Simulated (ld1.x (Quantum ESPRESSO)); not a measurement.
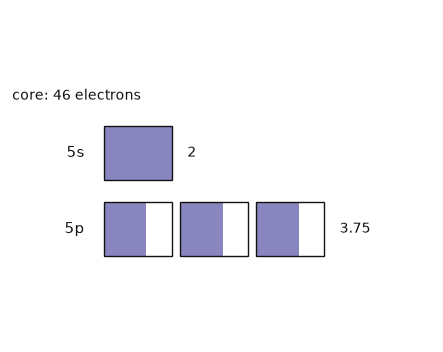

Figure 1. The valence shells of the reference configuration: a box for each of the 2l + 1 orbitals, shaded by the share of the shell that is filled, with the electron count at the right.

Te: pseudopotential generation

System: tellurium (Te, Z = 52), core [Kr] 4d10, reference valence 5s2 5p3.75 (an ion of charge +0.25), valence charge 6.
Method: ultrasoft potential, LDA (PZ), scalar-relativistic, made with ld1.x (Quantum ESPRESSO) 7.5.

Input:
```
 &input
   title='Te', zed=52., rel=1, dft='PZ', iswitch=3,
   config='[Kr] 4d10 5s2 5p3.75',
   nld=2, rlderiv=1.85, eminld=-3.0, emaxld=5.0, deld=0.02
 /
 &inputp
   pseudotype=3, tm=.true., lloc=-1, rcloc=1.70,
   nlcc=.true., rcore=1.30,
   which_augfun='PSQ', rmatch_augfun_nc=.true.,
   file_pseudopw='Te.UPF', file_wfcaegen='ae.wfc', file_wfcncgen='nc.wfc', file_beta='beta', file_chi='chi', file_wfcusgen='us.wfc'
 /
4
5S  1  0   2.00   0.00  1.00  1.35  0.0
5S  1  0   0.00   2.05  1.00  1.35  0.0
5P  2  1   3.75   0.00  1.35  1.70  0.0
5P  2  1   0.00   0.95  1.35  1.70  0.0
 &test
   configts(1)='5s2 5p3.75'
 /
```

Hardware: 1 CPU thread, shared host.

Launched with:
```bash
ld1.x < Te.in > Te.out
```

The program's output:
```
     Program LD1 v.7.5
     --------------------------- All-electron run ----------------------------

     Te
     scalar relativistic calculation

     atomic number is 52.00
     dft =PZ   lsd =0 sic =0 latt =0  beta=0.20 tr2=1.0E-14
     Exchange-correlation= PZ
                           (   1   1   0   0   0   0   0)
     mesh =1245 r(mesh) =  99.36066 a.u. xmin = -7.00 dx = 0.01250
     1 Ry =  13.60569312 eV, c = 137.03599908

     n l     nl                  e(Ry)          e(Ha)          e(eV)
     1 0     1S 1( 2.00)     -2322.2342     -1161.1171    -31595.6054
     2 0     2S 1( 2.00)      -356.3189      -178.1594     -4847.9655
     2 1     2P 1( 6.00)      -320.0648      -160.0324     -4354.7037
     3 0     3S 1( 2.00)       -70.9968       -35.4984      -965.9600
     3 1     3P 1( 6.00)       -59.2109       -29.6055      -805.6059
     4 0     4S 1( 2.00)       -12.2096        -6.1048      -166.1198
     4 1     4P 1( 6.00)        -8.5493        -4.2747      -116.3198
     3 2     3D 1(10.00)       -41.3385       -20.6692      -562.4385
     4 2     4D 1(10.00)        -3.2205        -1.6103       -43.8171
     5 0     5S 1( 2.00)        -1.2749        -0.6374       -17.3456
     5 1     5P 1( 3.75)        -0.5850        -0.2925        -7.9594

     final scf error:  2.7E-15 reached in  36 iterations

     Etot =  -13577.567779 Ry,   -6788.783889 Ha, -184732.220556 eV

     Ekin =   14222.556740 Ry,    7111.278370 Ha,  193507.742426 eV
     Encl =  -32848.137589 Ry,  -16424.068794 Ha, -446921.679692 eV
     Eh   =    5387.565675 Ry,    2693.782837 Ha,   73301.565251 eV
     Exc  =    -339.552605 Ry,    -169.776302 Ha,   -4619.848541 eV

     normalization and overlap integrals

     s(1S/1S) =  1.000000  <r> =   0.0278  <r2> =    0.0010  r(max) =   0.0181
     s(2S/2S) =  1.000000  <r> =   0.1200  <r2> =    0.0170  r(max) =   0.1014
     s(2P/2P) =  1.000000  <r> =   0.1048  <r2> =    0.0134  r(max) =   0.0810
     s(3S/3S) =  1.000000  <r> =   0.3226  <r2> =    0.1190  r(max) =   0.2934
     s(3P/3P) =  1.000000  <r> =   0.3206  <r2> =    0.1192  r(max) =   0.2861
     s(4S/4S) =  1.000000  <r> =   0.7646  <r2> =    0.6613  r(max) =   0.7038
     s(4P/4P) =  1.000000  <r> =   0.8213  <r2> =    0.7699  r(max) =   0.7399
     s(3D/3D) =  1.000000  <r> =   0.2970  <r2> =    0.1045  r(max) =   0.2372
     s(4D/4D) =  1.000000  <r> =   0.9729  <r2> =    1.1138  r(max) =   0.8076
     s(5S/5S) =  1.000000  <r> =   2.0640  <r2> =    4.8360  r(max) =   1.7749
     s(5P/5P) =  1.000000  <r> =   2.6085  <r2> =    7.8541  r(max) =   2.1410

     ------------------------ End of All-electron run ------------------------

     --------------------- Generating US pseudopotential ---------------------

      Generating local potential from pseudized AE potential:
      Matching radius rcloc =   1.7000

      Local pseudo, rcloc= 1.688 Estimated cut-off energy=     8.69 Ry

      Computing core charge for nlcc:

       r > 1.31 : true rho core
       r < 1.31 : rho core = a sin(br)/r    a=  11.85  b=   2.02

      Integrated core pseudo-charge :  10.33
      Wfc-us  5S rcutus= 1.348  Estimated cut-off energy=    63.78 Ry
      Wfc-us  5S rcutus= 1.348  Estimated cut-off energy=    23.62 Ry
      Wfc-us  5P rcutus= 1.688  Estimated cut-off energy=    24.57 Ry
      Wfc-us  5P rcutus= 1.688  Estimated cut-off energy=    26.32 Ry

     Q pseudized with Bessel functions
     Expected ecutrho=     281.1405 due to l1=  0   l2=  1

       Warning: n=1, l=0 expected 0 nodes, found 1
       Setting wfc to zero for this iteration
       (This warning will only be printed once per wavefunction)

       Zero norm: self consistency problem; state:  1 (l=  0, j=0.0)

       Warning: n=2, l=1 expected 0 nodes, found 1
       Setting wfc to zero for this iteration
       (This warning will only be printed once per wavefunction)

       Zero norm: self consistency problem; state:  2 (l=  1, j=0.0)

     ------------------- End of pseudopotential generation -------------------

     --------------------------- All-electron run ----------------------------

     Te
     scalar relativistic calculation

     atomic number is 52.00
     dft =PZ   lsd =0 sic =0 latt =0  beta=0.20 tr2=1.0E-14
     Exchange-correlation= PZ
                           (   1   1   0   0   0   0   0)
     mesh =1245 r(mesh) =  99.36066 a.u. xmin = -7.00 dx = 0.01250
     1 Ry =  13.60569312 eV, c = 137.03599908

     n l     nl                  e(Ry)          e(Ha)          e(eV)
     1 0     1S 1( 2.00)     -2322.2342     -1161.1171    -31595.6054
     2 0     2S 1( 2.00)      -356.3189      -178.1594     -4847.9655
     2 1     2P 1( 6.00)      -320.0648      -160.0324     -4354.7037
     3 0     3S 1( 2.00)       -70.9968       -35.4984      -965.9600
     3 1     3P 1( 6.00)       -59.2109       -29.6055      -805.6059
     4 0     4S 1( 2.00)       -12.2096        -6.1048      -166.1198
     4 1     4P 1( 6.00)        -8.5493        -4.2747      -116.3198
     3 2     3D 1(10.00)       -41.3385       -20.6692      -562.4385
     4 2     4D 1(10.00)        -3.2205        -1.6103       -43.8171
     5 0     5S 1( 2.00)        -1.2749        -0.6374       -17.3456
     5 1     5P 1( 3.75)        -0.5850        -0.2925        -7.9594

     final scf error:  2.7E-15 reached in  36 iterations

     Etot =  -13577.567779 Ry,   -6788.783889 Ha, -184732.220556 eV

     Ekin =   14222.556740 Ry,    7111.278370 Ha,  193507.742426 eV
     Encl =  -32848.137589 Ry,  -16424.068794 Ha, -446921.679692 eV
     Eh   =    5387.565675 Ry,    2693.782837 Ha,   73301.565251 eV
     Exc  =    -339.552605 Ry,    -169.776302 Ha,   -4619.848541 eV

     normalization and overlap integrals

     s(1S/1S) =  1.000000  <r> =   0.0278  <r2> =    0.0010  r(max) =   0.0181
     s(2S/2S) =  1.000000  <r> =   0.1200  <r2> =    0.0170  r(max) =   0.1014
     s(2P/2P) =  1.000000  <r> =   0.1048  <r2> =    0.0134  r(max) =   0.0810
     s(3S/3S) =  1.000000  <r> =   0.3226  <r2> =    0.1190  r(max) =   0.2934
     s(3P/3P) =  1.000000  <r> =   0.3206  <r2> =    0.1192  r(max) =   0.2861
     s(4S/4S) =  1.000000  <r> =   0.7646  <r2> =    0.6613  r(max) =   0.7038
     s(4P/4P) =  1.000000  <r> =   0.8213  <r2> =    0.7699  r(max) =   0.7399
     s(3D/3D) =  1.000000  <r> =   0.2970  <r2> =    0.1045  r(max) =   0.2372
     s(4D/4D) =  1.000000  <r> =   0.9729  <r2> =    1.1138  r(max) =   0.8076
     s(5S/5S) =  1.000000  <r> =   2.0640  <r2> =    4.8360  r(max) =   1.7749
     s(5P/5P) =  1.000000  <r> =   2.6085  <r2> =    7.8541  r(max) =   2.1410

     ------------------------ End of All-electron run ------------------------

     Computing logarithmic derivative in   1.85433

 %%%%%%%%%%%%%%%%%%%%%%%%%%%%%%%%%%%%%%%%%%%%%%%%%%%%%%%%%%%%%%%%%%%%%%%%%%%%%%
     Error in routine chargeps (1):
     negative rho
 %%%%%%%%%%%%%%%%%%%%%%%%%%%%%%%%%%%%%%%%%%%%%%%%%%%%%%%%%%%%%%%%%%%%%%%%%%%%%%

     stopping ...
```

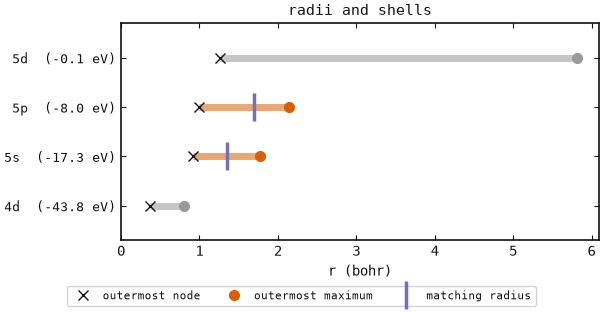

Figure 2. Outer shells of the all-electron reference atom: each bar runs from the outermost node (or the nucleus) to the outermost maximum of u(r); the tick is the radius chosen for the pseudo-wave. Shells without a tick have no pseudo-wave of their own. Levels, nodes and maxima are from ld1.x, scalar-relativistic.

- Radii against the shells: 5s: 1.35 bohr, between node and maximum; 5p: 1.70 bohr, between node and maximum.

What the run reported:

| quantity | value |
| --- | --- |
| outcome | ended with an error |
| wall time | 1.2 s |

What went wrong:

The generator stopped with the message “chargeps: negative rho”. In words: the spherical valence density built from the smooth waves and the augmentation charge turned negative at some radius.
